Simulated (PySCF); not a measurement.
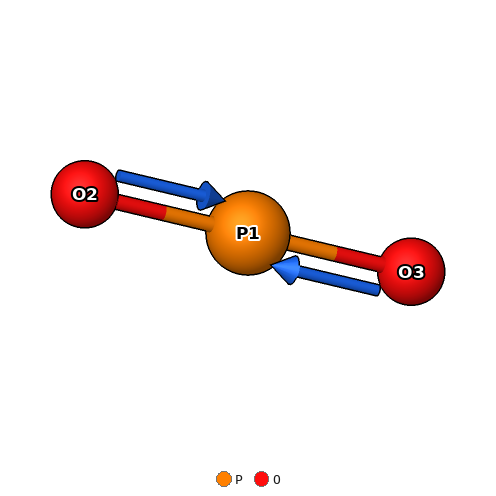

The arrows show one normal mode. The species has charge +1 and is a spin singlet. Harmonic vibrations computed with RKS-based PBE0, P def2-TZVP, O def2-TZVP; non-relativistic; density fitting (PySCF 2.14.0) at a stationary point of the same level.

### Describe the motion.

Mostly in-phase stretching of 2 O–P bonds.

### Estimate its harmonic wavenumber.

1139 cm⁻¹, symmetry σg+ in D∞h, infrared intensity 0.0 km/mol; it is mode 3 of 4 counted from the lowest.

The PySCF run behind this (3 atoms in its input) took 5.5 s of wall time on 4 threads (processor not recorded).
